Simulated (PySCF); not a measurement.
## Electronic structure of F₄H₂O₂Si₂ in real space

Input

```
{"job": {"kind": "nmr", "xc": "PBE0", "basis": "pcSseg-1"}, "charge": 0, "multiplicity": 1}
Si    -1.173241    -0.739438     0.240897
O     -0.171578    -1.971535    -0.143363
O     -0.510340     0.716502    -0.221039
Si     0.979307     1.320622    -0.350645
F      1.169350     2.630124     0.531175
F      2.027665     0.214067     0.150571
F      1.333746     1.683898    -1.858142
F     -1.362574    -0.634334     1.838339
H     -2.470862    -0.929155    -0.412744
H      0.750646    -1.921698     0.132398
```

Command:

```sh
OMP_NUM_THREADS=1 python cluster_run.py task.json out
```

Geometry: PBE0-D3(BJ)/def2-SVP.

Level of theory: PySCF, PBE0/pcSseg-1, SCF density, gas phase, non-relativistic.

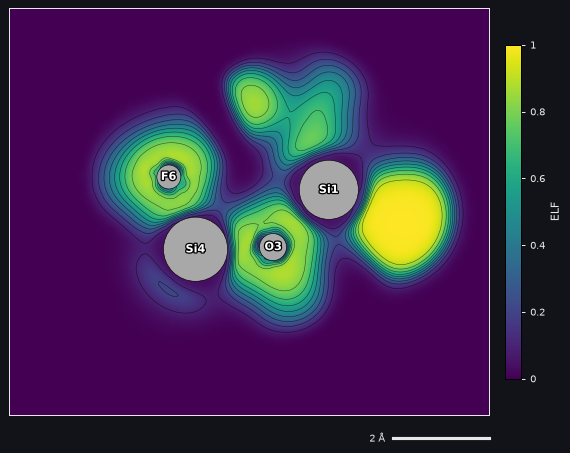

Figure 1. Electron localisation function on the plane of atoms Si1, O3 and Si4. Grey discs cover the atomic cores.

What do the fields say about this system?

The section cuts through Si, O and F sites. Si–F (1.60 Å): the ELF peaks at about 0.85 in the valence shell of F, 0.6 Å from its nucleus, and is about 0.55 at the midpoint. Si–O (1.61 Å): the ELF peaks at about 0.85 between the atoms, as expected for a polar covalent bond. Si–O (1.67 Å): the ELF peaks at about 0.85 between the atoms (a polar covalent bond). The ELF also peaks beside O3 and F6, away from the bonds: lone-pair regions.

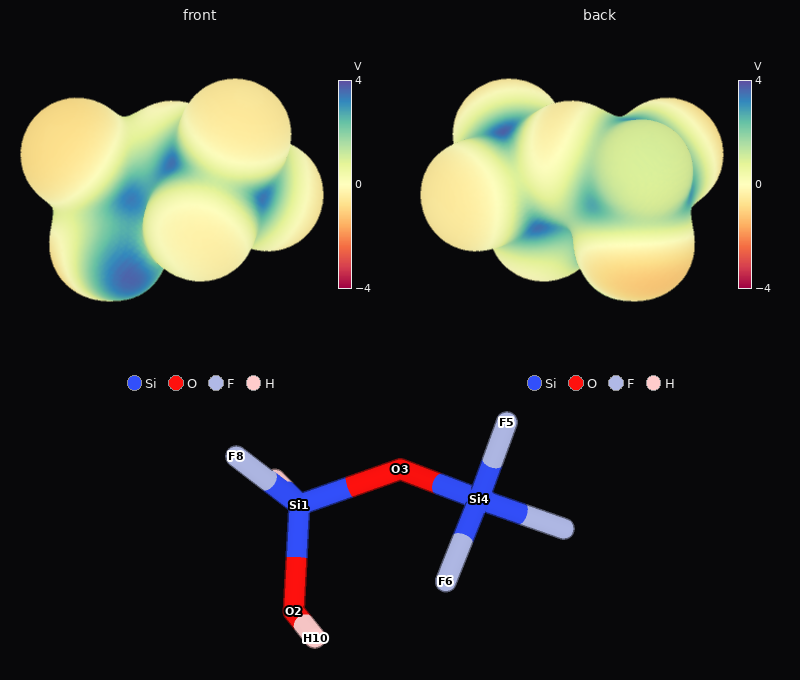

Figure 2. The molecular electrostatic potential painted on the density surface at 0.004 e/bohr³, seen from the front and from behind; red is negative and blue positive. The bare structure is drawn below in the same view.

Where is the surface potential most negative and most positive?

The most negative region (about −1.1 V, or −25 kcal/mol for a unit charge) lies over O2, the most positive (about +3.6 V, or +83 kcal/mol for a unit charge) over Si4 and H10. O2 is a likely acceptor of a hydrogen bond.

What dipole moment does the calculation give?

Its dipole moment is 0.87 D.

Time and hardware: the PBE0/pcSseg-1 NMR shielding run behind this (10 atoms in its input) took 25 s on one thread of Arm Neoverse V1, with a peak memory of 0.87 GiB. The host was shared with other jobs, which can slow a run.
